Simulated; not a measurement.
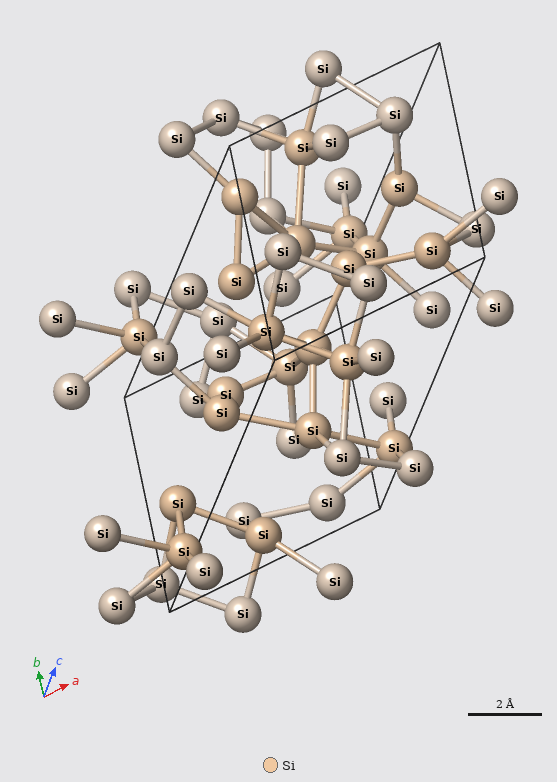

Fig. 1: The input geometry (ball-and-stick view of the cell of the calculation, seen at an oblique angle; neighbours outside the cell are drawn fainter). An atom can appear more than once, as a periodic image.

## Si: molecular dynamics (part 1 of 5)

System: Si (defect cell, 17 atoms in the cell).
Method: DFT LDA, scalar-relativistic, plane waves, PAW, PAW set soft_1, no spin polarisation.

It belongs to a series of runs on one base structure; here: dynamics from the last frame of the run before.

### Output
```
Warning: md: disabling space-group detection — thermal motion breaks the input geometry's symmetry, so no spatial operation reduces the k-mesh or symmetrises the density; time reversal is kept, so that k and −k are solved as one point where they differ and the mesh holds both, and exact exchange and, on two spinor components, a DFT+U term hold to it where the run has them: on two components no moment then forms, and a state that bears one, which a typed moment (crystal.atoms[].spin; refused beside efield: under a hybrid functional) reaches, can lie lower, under hf by electronvolts; crystal.symmetry.detect: false (a key that needs symmetry detection or time reversal refuses this as the deck is read) with time_reversal: false beside it drops time reversal too
Warning: [file] the record states the generating functional pbe (its physics header spells it `PBE`), which answers neither for hamiltonian.xc's functional nor for the lda family's — results may be inconsistent (PPs are generated against a specific XC)
Engine: dft, aarch64-unknown-linux-gnu
Pseudopotentials: kind: paw
Pseudopotential: Si, paw, valence charge 4, recommended cutoff 420 eV (normal), [file]
Functional definition: SPW92
  exchange = slater_x
  correlation = pw_c
Crystal: 17 atoms, lattice volume = 320.206 Å³
Basis set: ecut = 420 eV, 6231 PW (Γ)
Bands: 51, of which v1, the nominal top of the filled ones, is band 34 counted from 1 (33 counted from 0)
Symmetry: 1 space group operations
k-points: 8
Non-local potential: Si, projectors of the file, l = 0: 2, l = 1: 2, l = 2: 1
PAW form: soft (Blöchl's): semilocal exchange-correlation on the pseudo side does not see the compensation charge
PAW frozen core: Si, regenerated for the run's functional, and the local potential with it (the file was generated under x = pbe(κ = 0.804, μ = 0.2195149727645171), c = pbe(β = 0.06672455060314922))
PAW one-centre angular grid: Si, 110 points (default); XC on 64 Gauss nodes
Initial density: superposition of atomic densities (chi_scale 0.1, normalization cell)
Initial wavefunctions: pseudopotential atomic-orbital guess
Functional: x = slater, c = lda
SCF iter   1: F=—  HF=-10338.702829 eV  |F-HF|=—  |Δ(HF+E_count)|=         —  Δρ=3.36e-2  dr2=5.84e0  ethr=3.10e-3  ⟨swp⟩=7.0  Hψ=2128  notcnv=0  defer=12
preconditioner: auto → Kerker (q_TF=auto, 2.107 Å⁻¹)  [metal: Δε(μ)=0.013 eV  Ē_g=7.404 eV  σ=0.020 eV  W_gap=0.16  n_scr=58 (ndim 8)  ℏωp=17.1 eV  f_vac=0.000  D(μ)=13.24/eV (n_scr^D=112)]
SCF iter   2: F=—  HF=-10337.575897 eV  |F-HF|=—  |Δ(HF+E_count)|=    1.13e0  Δρ=1.95e-2  dr2=2.06e0  ethr=3.10e-3  ⟨swp⟩=1.9  Hψ=492  notcnv=0  defer=68
SCF iter   3: F=—  HF=-10337.012298 eV  |F-HF|=—  |Δ(HF+E_count)|=   5.64e-1  Δρ=2.92e-3  dr2=6.04e-2  ethr=3.03e-3  ⟨swp⟩=3.2  Hψ=640  notcnv=0  defer=70
SCF iter   4: F=—  HF=-10337.002457 eV  |F-HF|=—  |Δ(HF+E_count)|=   9.84e-3  Δρ=1.01e-3  dr2=1.46e-2  ethr=8.89e-5  ⟨swp⟩=2.5  Hψ=701  notcnv=0  defer=81
SCF iter   5: F=—  HF=-10336.999627 eV  |F-HF|=—  |Δ(HF+E_count)|=   2.83e-3  Δρ=3.36e-4  dr2=1.08e-3  ethr=2.15e-5  ⟨swp⟩=2.4  Hψ=540  notcnv=0  defer=81
SCF iter   6: F=—  HF=-10336.999598 eV  |F-HF|=—  |Δ(HF+E_count)|=   2.90e-5  Δρ=1.05e-4  dr2=1.02e-4  ethr=1.59e-6  ⟨swp⟩=2.6  Hψ=566  notcnv=0  defer=81
SCF iter   7: F=—  HF=-10336.999591 eV  |F-HF|=—  |Δ(HF+E_count)|=   7.28e-6  Δρ=3.40e-5  dr2=1.16e-5  ethr=1.49e-7  ⟨swp⟩=2.5  Hψ=535  notcnv=0  defer=81
SCF iter   8: F=—  HF=-10336.999562 eV  |F-HF|=—  |Δ(HF+E_count)|=   2.85e-5  Δρ=9.32e-6  dr2=7.12e-7  ethr=1.71e-8  ⟨swp⟩=2.4  Hψ=584  notcnv=0  defer=81
SCF iter   9: F=—  HF=-10336.999562 eV  |F-HF|=—  |Δ(HF+E_count)|=   6.61e-8  Δρ=3.04e-6  dr2=8.46e-8  ethr=1.05e-9  ⟨swp⟩=2.6  Hψ=577  notcnv=0  defer=81
SCF iter  10: F=-10336.999562 eV  HF=-10336.999562 eV  |F-HF|=2.62e-9  |Δ(HF+E_count)|=   1.01e-8  Δρ=8.48e-7  dr2=5.54e-9  ethr=2.50e-11  ⟨swp⟩=5.0  Hψ=1364  notcnv=0
SCF 1 converged in 10 iterations: F = -10336.999562 eV  dr2 = 5.54e-9
  greatest PAW one-centre occupation: 0.694 electrons in one spin orbital (limit 2), on the Si atom at site 2 (counted from 0), in its partial waves of l = 0
md step     0: t =     0.00 fs  T =  2100.0 K  F+E_penalty+E_count = -10336.99956235 eV  E_kin = 4.343136 eV  conserved = -10332.65642638 eV  (10 SCF iters)
Initial density: handed on by an earlier stage of this run
Initial wavefunctions: those handed on with the density
iter 1 solved again at ethr=5.08e-5 eV; its pass at ethr=3.10e-3 eV (dr2=3.46e-2 eV) is discarded
SCF iter   1: F=—  HF=-10336.919734 eV  |F-HF|=—  |Δ(HF+E_count)|=         —  Δρ=2.42e-3  dr2=3.79e-2  ethr=5.08e-5  ⟨swp⟩=5.4  Hψ=2331  notcnv=0
preconditioner: auto → Kerker (q_TF=auto, 2.107 Å⁻¹)  [metal: Δε(μ)=0.015 eV  Ē_g=7.282 eV  σ=0.020 eV  W_gap=0.18  n_scr=58 (ndim 8)  ℏωp=17.1 eV  f_vac=0.000  D(μ)=12.33/eV (n_scr^D=112)]
SCF iter   2: F=—  HF=-10336.912529 eV  |F-HF|=—  |Δ(HF+E_count)|=   7.21e-3  Δρ=1.27e-3  dr2=8.73e-3  ethr=5.08e-5  ⟨swp⟩=1.0  Hψ=408  notcnv=0
SCF iter   3: F=—  HF=-10336.910333 eV  |F-HF|=—  |Δ(HF+E_count)|=   2.20e-3  Δρ=1.40e-4  dr2=5.56e-5  ethr=1.28e-5  ⟨swp⟩=2.8  Hψ=753  notcnv=0
SCF iter   4: F=—  HF=-10336.910329 eV  |F-HF|=—  |Δ(HF+E_count)|=   4.00e-6  Δρ=3.37e-5  dr2=3.90e-6  ethr=8.17e-8  ⟨swp⟩=2.1  Hψ=660  notcnv=0
SCF iter   5: F=—  HF=-10336.910299 eV  |F-HF|=—  |Δ(HF+E_count)|=   2.96e-5  Δρ=5.29e-6  dr2=1.50e-7  ethr=5.74e-9  ⟨swp⟩=2.6  Hψ=623  notcnv=0
SCF iter   6: F=—  HF=-10336.910299 eV  |F-HF|=—  |Δ(HF+E_count)|=  3.75e-10  Δρ=1.39e-6  dr2=1.93e-8  ethr=2.50e-11  ⟨swp⟩=5.0  Hψ=1355  notcnv=0
SCF iter   7: F=-10336.910299 eV  HF=-10336.910299 eV  |F-HF|=7.88e-10  |Δ(HF+E_count)|=   1.06e-9  Δρ=4.69e-7  dr2=2.38e-9  ethr=2.50e-11  ⟨swp⟩=4.0  Hψ=1151  notcnv=0
SCF 2 converged in 7 iterations: F = -10336.910299 eV  dr2 = 2.38e-9
  greatest PAW one-centre occupation: 0.695 electrons in one spin orbital (limit 2), on the Si atom at site 2 (counted from 0), in its partial waves of l = 0
md step     1: t =     2.00 fs  T =  2057.2 K  F+E_penalty+E_count = -10336.91029922 eV  E_kin = 4.254582 eV  conserved = -10332.65571771 eV  (7 SCF iters)
[... from here on the SCF iterations and repeated set-up lines of each step are left out, up to the last step ...]
SCF 3 converged in 6 iterations: F = -10336.778810 eV  dr2 = 1.41e-8
md step     2: t =     4.00 fs  T =  1994.1 K  F+E_penalty+E_count = -10336.77881000 eV  E_kin = 4.124132 eV  conserved = -10332.65467788 eV  (6 SCF iters)
md step     3: t =     6.00 fs  T =  1919.7 K  F+E_penalty+E_count = -10336.62347763 eV  E_kin = 3.970326 eV  conserved = -10332.65315192 eV  (7 SCF iters)
md step     4: t =     8.00 fs  T =  1845.9 K  F+E_penalty+E_count = -10336.46908964 eV  E_kin = 3.817664 eV  conserved = -10332.65142551 eV  (7 SCF iters)
md step     5: t =    10.00 fs  T =  1785.2 K  F+E_penalty+E_count = -10336.34234504 eV  E_kin = 3.692161 eV  conserved = -10332.65018439 eV  (5 SCF iters)
md step     6: t =    12.00 fs  T =  1747.1 K  F+E_penalty+E_count = -10336.26308156 eV  E_kin = 3.613254 eV  conserved = -10332.64982802 eV  (5 SCF iters)
md step     7: t =    14.00 fs  T =  1735.1 K  F+E_penalty+E_count = -10336.23858518 eV  E_kin = 3.588391 eV  conserved = -10332.65019448 eV  (5 SCF iters)
md step     8: t =    16.00 fs  T =  1747.4 K  F+E_penalty+E_count = -10336.26486480 eV  E_kin = 3.613937 eV  conserved = -10332.65092757 eV  (5 SCF iters)
md step     9: t =    18.00 fs  T =  1778.7 K  F+E_penalty+E_count = -10336.33076160 eV  E_kin = 3.678736 eV  conserved = -10332.65202530 eV  (5 SCF iters)
md step    10: t =    20.00 fs  T =  1821.1 K  F+E_penalty+E_count = -10336.41954198 eV  E_kin = 3.766240 eV  conserved = -10332.65330236 eV  (7 SCF iters)
md step    11: t =    22.00 fs  T =  1864.9 K  F+E_penalty+E_count = -10336.51142524 eV  E_kin = 3.856825 eV  conserved = -10332.65460009 eV  (5 SCF iters)
md step    12: t =    24.00 fs  T =  1900.4 K  F+E_penalty+E_count = -10336.58619749 eV  E_kin = 3.930427 eV  conserved = -10332.65577040 eV  (5 SCF iters)
md step    13: t =    26.00 fs  T =  1919.3 K  F+E_penalty+E_count = -10336.62593597 eV  E_kin = 3.969472 eV  conserved = -10332.65646440 eV  (5 SCF iters)
md step    14: t =    28.00 fs  T =  1916.9 K  F+E_penalty+E_count = -10336.62042780 eV  E_kin = 3.964420 eV  conserved = -10332.65600748 eV  (5 SCF iters)
md step    15: t =    30.00 fs  T =  1895.7 K  F+E_penalty+E_count = -10336.57524719 eV  E_kin = 3.920569 eV  conserved = -10332.65467840 eV  (6 SCF iters)
md step    16: t =    32.00 fs  T =  1864.7 K  F+E_penalty+E_count = -10336.50917227 eV  E_kin = 3.856411 eV  conserved = -10332.65276082 eV  (6 SCF iters)
md step    17: t =    34.00 fs  T =  1836.0 K  F+E_penalty+E_count = -10336.44854104 eV  E_kin = 3.797094 eV  conserved = -10332.65144732 eV  (6 SCF iters)
md step    18: t =    36.00 fs  T =  1820.7 K  F+E_penalty+E_count = -10336.41607872 eV  E_kin = 3.765494 eV  conserved = -10332.65058463 eV  (6 SCF iters)
md step    19: t =    38.00 fs  T =  1825.7 K  F+E_penalty+E_count = -10336.42612520 eV  E_kin = 3.775847 eV  conserved = -10332.65027813 eV  (5 SCF iters)
md step    20: t =    40.00 fs  T =  1852.6 K  F+E_penalty+E_count = -10336.48231733 eV  E_kin = 3.831481 eV  conserved = -10332.65083631 eV  (7 SCF iters)
md step    21: t =    42.00 fs  T =  1896.2 K  F+E_penalty+E_count = -10336.57398012 eV  E_kin = 3.921662 eV  conserved = -10332.65231844 eV  (5 SCF iters)
md step    22: t =    44.00 fs  T =  1945.2 K  F+E_penalty+E_count = -10336.67725034 eV  E_kin = 4.022935 eV  conserved = -10332.65431510 eV  (6 SCF iters)
md step    23: t =    46.00 fs  T =  1985.2 K  F+E_penalty+E_count = -10336.76170532 eV  E_kin = 4.105623 eV  conserved = -10332.65608214 eV  (6 SCF iters)
md step    24: t =    48.00 fs  T =  2003.3 K  F+E_penalty+E_count = -10336.80019588 eV  E_kin = 4.143107 eV  conserved = -10332.65708853 eV  (6 SCF iters)
md step    25: t =    50.00 fs  T =  1991.6 K  F+E_penalty+E_count = -10336.77625522 eV  E_kin = 4.118999 eV  conserved = -10332.65725621 eV  (6 SCF iters)
md step    26: t =    52.00 fs  T =  1948.2 K  F+E_penalty+E_count = -10336.68584187 eV  E_kin = 4.029093 eV  conserved = -10332.65674901 eV  (5 SCF iters)
md step    27: t =    54.00 fs  T =  1876.3 K  F+E_penalty+E_count = -10336.53623086 eV  E_kin = 3.880439 eV  conserved = -10332.65579155 eV  (6 SCF iters)
md step    28: t =    56.00 fs  T =  1783.6 K  F+E_penalty+E_count = -10336.34320532 eV  E_kin = 3.688737 eV  conserved = -10332.65446782 eV  (7 SCF iters)
md step    29: t =    58.00 fs  T =  1682.0 K  F+E_penalty+E_count = -10336.13087155 eV  E_kin = 3.478581 eV  conserved = -10332.65229029 eV  (6 SCF iters)
md step    30: t =    60.00 fs  T =  1588.5 K  F+E_penalty+E_count = -10335.93509615 eV  E_kin = 3.285285 eV  conserved = -10332.64981090 eV  (7 SCF iters)
md step    31: t =    62.00 fs  T =  1521.9 K  F+E_penalty+E_count = -10335.79549737 eV  E_kin = 3.147557 eV  conserved = -10332.64794040 eV  (5 SCF iters)
md step    32: t =    64.00 fs  T =  1496.0 K  F+E_penalty+E_count = -10335.74137653 eV  E_kin = 3.093871 eV  conserved = -10332.64750537 eV  (6 SCF iters)
md step    33: t =    66.00 fs  T =  1514.1 K  F+E_penalty+E_count = -10335.78004993 eV  E_kin = 3.131321 eV  conserved = -10332.64872870 eV  (5 SCF iters)
md step    34: t =    68.00 fs  T =  1568.2 K  F+E_penalty+E_count = -10335.89421223 eV  E_kin = 3.243282 eV  conserved = -10332.65093038 eV  (5 SCF iters)
md step    35: t =    70.00 fs  T =  1643.0 K  F+E_penalty+E_count = -10336.05118778 eV  E_kin = 3.398019 eV  conserved = -10332.65316866 eV  (5 SCF iters)
md step    36: t =    72.00 fs  T =  1722.0 K  F+E_penalty+E_count = -10336.21630922 eV  E_kin = 3.561444 eV  conserved = -10332.65486482 eV  (5 SCF iters)
md step    37: t =    74.00 fs  T =  1791.9 K  F+E_penalty+E_count = -10336.36195712 eV  E_kin = 3.706022 eV  conserved = -10332.65593512 eV  (5 SCF iters)
md step    38: t =    76.00 fs  T =  1844.3 K  F+E_penalty+E_count = -10336.47042668 eV  E_kin = 3.814289 eV  conserved = -10332.65613793 eV  (5 SCF iters)
md step    39: t =    78.00 fs  T =  1876.1 K  F+E_penalty+E_count = -10336.53610294 eV  E_kin = 3.879999 eV  conserved = -10332.65610380 eV  (6 SCF iters)
md step    40: t =    80.00 fs  T =  1885.7 K  F+E_penalty+E_count = -10336.55694765 eV  E_kin = 3.899984 eV  conserved = -10332.65696328 eV  (7 SCF iters)
md step    41: t =    82.00 fs  T =  1869.5 K  F+E_penalty+E_count = -10336.52408895 eV  E_kin = 3.866497 eV  conserved = -10332.65759214 eV  (6 SCF iters)
md step    42: t =    84.00 fs  T =  1824.1 K  F+E_penalty+E_count = -10336.43038787 eV  E_kin = 3.772440 eV  conserved = -10332.65794776 eV  (6 SCF iters)
md step    43: t =    86.00 fs  T =  1748.3 K  F+E_penalty+E_count = -10336.27366326 eV  E_kin = 3.615728 eV  conserved = -10332.65793539 eV  (5 SCF iters)
md step    44: t =    88.00 fs  T =  1644.6 K  F+E_penalty+E_count = -10336.05848334 eV  E_kin = 3.401215 eV  conserved = -10332.65726858 eV  (5 SCF iters)
md step    45: t =    90.00 fs  T =  1520.4 K  F+E_penalty+E_count = -10335.80012924 eV  E_kin = 3.144431 eV  conserved = -10332.65569864 eV  (5 SCF iters)
md step    46: t =    92.00 fs  T =  1389.7 K  F+E_penalty+E_count = -10335.52756167 eV  E_kin = 2.874177 eV  conserved = -10332.65338424 eV  (5 SCF iters)
md step    47: t =    94.00 fs  T =  1272.7 K  F+E_penalty+E_count = -10335.28244564 eV  E_kin = 2.632128 eV  conserved = -10332.65031737 eV  (5 SCF iters)
md step    48: t =    96.00 fs  T =  1194.3 K  F+E_penalty+E_count = -10335.11701506 eV  E_kin = 2.469995 eV  conserved = -10332.64701985 eV  (5 SCF iters)
md step    49: t =    98.00 fs  T =  1179.0 K  F+E_penalty+E_count = -10335.08345142 eV  E_kin = 2.438394 eV  conserved = -10332.64505739 eV  (5 SCF iters)
md step    50: t =   100.00 fs  T =  1240.5 K  F+E_penalty+E_count = -10335.21133440 eV  E_kin = 2.565594 eV  conserved = -10332.64574023 eV  (7 SCF iters)
md step    51: t =   102.00 fs  T =  1373.2 K  F+E_penalty+E_count = -10335.48897595 eV  E_kin = 2.839963 eV  conserved = -10332.64901324 eV  (5 SCF iters)
md step    52: t =   104.00 fs  T =  1552.6 K  F+E_penalty+E_count = -10335.86431981 eV  E_kin = 3.211005 eV  conserved = -10332.65331489 eV  (5 SCF iters)
md step    53: t =   106.00 fs  T =  1745.3 K  F+E_penalty+E_count = -10336.26671898 eV  E_kin = 3.609567 eV  conserved = -10332.65715177 eV  (5 SCF iters)
md step    54: t =   108.00 fs  T =  1918.6 K  F+E_penalty+E_count = -10336.62826069 eV  E_kin = 3.968024 eV  conserved = -10332.66023713 eV  (6 SCF iters)
md step    55: t =   110.00 fs  T =  2047.9 K  F+E_penalty+E_count = -10336.89692675 eV  E_kin = 4.235434 eV  conserved = -10332.66149275 eV  (6 SCF iters)
md step    56: t =   112.00 fs  T =  2119.4 K  F+E_penalty+E_count = -10337.04521760 eV  E_kin = 4.383264 eV  conserved = -10332.66195347 eV  (6 SCF iters)
md step    57: t =   114.00 fs  T =  2128.2 K  F+E_penalty+E_count = -10337.06262925 eV  E_kin = 4.401515 eV  conserved = -10332.66111457 eV  (5 SCF iters)
md step    58: t =   116.00 fs  T =  2078.1 K  F+E_penalty+E_count = -10336.95745227 eV  E_kin = 4.297935 eV  conserved = -10332.65951742 eV  (5 SCF iters)
md step    59: t =   118.00 fs  T =  1979.4 K  F+E_penalty+E_count = -10336.75117715 eV  E_kin = 4.093790 eV  conserved = -10332.65738754 eV  (5 SCF iters)
md step    60: t =   120.00 fs  T =  1846.3 K  F+E_penalty+E_count = -10336.47379586 eV  E_kin = 3.818496 eV  conserved = -10332.65529957 eV  (7 SCF iters)
md step    61: t =   122.00 fs  T =  1693.3 K  F+E_penalty+E_count = -10336.15580894 eV  E_kin = 3.501993 eV  conserved = -10332.65381584 eV  (6 SCF iters)
md step    62: t =   124.00 fs  T =  1534.1 K  F+E_penalty+E_count = -10335.82448334 eV  E_kin = 3.172705 eV  conserved = -10332.65177875 eV  (6 SCF iters)
md step    63: t =   126.00 fs  T =  1384.0 K  F+E_penalty+E_count = -10335.51211260 eV  E_kin = 2.862427 eV  conserved = -10332.64968582 eV  (5 SCF iters)
md step    64: t =   128.00 fs  T =  1259.2 K  F+E_penalty+E_count = -10335.25214093 eV  E_kin = 2.604300 eV  conserved = -10332.64784092 eV  (6 SCF iters)
md step    65: t =   130.00 fs  T =  1174.4 K  F+E_penalty+E_count = -10335.07493747 eV  E_kin = 2.428747 eV  conserved = -10332.64619013 eV  (6 SCF iters)
md step    66: t =   132.00 fs  T =  1140.7 K  F+E_penalty+E_count = -10335.00480908 eV  E_kin = 2.359156 eV  conserved = -10332.64565301 eV  (5 SCF iters)
md step    67: t =   134.00 fs  T =  1161.8 K  F+E_penalty+E_count = -10335.04929957 eV  E_kin = 2.402774 eV  conserved = -10332.64652588 eV  (6 SCF iters)
md step    68: t =   136.00 fs  T =  1231.3 K  F+E_penalty+E_count = -10335.19481822 eV  E_kin = 2.546450 eV  conserved = -10332.64836868 eV  (5 SCF iters)
md step    69: t =   138.00 fs  T =  1335.4 K  F+E_penalty+E_count = -10335.41223829 eV  E_kin = 2.761770 eV  conserved = -10332.65046848 eV  (5 SCF iters)
md step    70: t =   140.00 fs  T =  1457.7 K  F+E_penalty+E_count = -10335.66709374 eV  E_kin = 3.014805 eV  conserved = -10332.65228879 eV  (7 SCF iters)
md step    71: t =   142.00 fs  T =  1582.9 K  F+E_penalty+E_count = -10335.92759096 eV  E_kin = 3.273621 eV  conserved = -10332.65396972 eV  (6 SCF iters)
md step    72: t =   144.00 fs  T =  1697.0 K  F+E_penalty+E_count = -10336.16521320 eV  E_kin = 3.509646 eV  conserved = -10332.65556701 eV  (6 SCF iters)
preconditioner: auto → Resta (q_TF=auto, 2.107 Å⁻¹)  ε∞=6.7
[...]
SCF iter   3: F=—  HF=-10336.847828 eV  |F-HF|=—  |Δ(HF+E_count)|=   1.64e-3  Δρ=1.35e-4  dr2=5.12e-5  ethr=1.08e-5  ⟨swp⟩=2.9  Hψ=735  notcnv=0
SCF iter   4: F=—  HF=-10336.847828 eV  |F-HF|=—  |Δ(HF+E_count)|=   5.20e-7  Δρ=3.66e-5  dr2=4.59e-6  ethr=7.53e-8  ⟨swp⟩=2.2  Hψ=653  notcnv=0
SCF iter   5: F=—  HF=-10336.847791 eV  |F-HF|=—  |Δ(HF+E_count)|=   3.71e-5  Δρ=6.08e-6  dr2=2.61e-7  ethr=6.74e-9  ⟨swp⟩=1.9  Hψ=552  notcnv=0
SCF iter   6: F=—  HF=-10336.847791 eV  |F-HF|=—  |Δ(HF+E_count)|=   2.10e-8  Δρ=2.10e-6  dr2=3.49e-8  ethr=2.50e-11  ⟨swp⟩=5.2  Hψ=1444  notcnv=0
SCF iter   7: F=-10336.847791 eV  HF=-10336.847791 eV  |F-HF|=6.89e-10  |Δ(HF+E_count)|=   2.43e-9  Δρ=6.18e-7  dr2=3.44e-9  ethr=2.50e-11  ⟨swp⟩=4.0  Hψ=1247  notcnv=0
SCF 301 converged in 7 iterations: F = -10336.847791 eV  dr2 = 3.44e-9
md step   300: t =   600.00 fs  T =  2028.0 K  F+E_penalty+E_count = -10336.84779128 eV  E_kin = 4.194268 eV  conserved = -10332.65352282 eV  (7 SCF iters)
```

Run time: the LDA dynamics run behind this (17 atoms in its input) took 22 min (wall time) on one thread of Arm Neoverse V1, with a peak memory of 0.54 GiB. Command: `dft run input.yaml --threads 1 --pin off --max-ram 3072MiB --backend cpu --events-out ev --progress --plain --runs-dir out`. The host was shared, so the time is rough. The program was a development build.
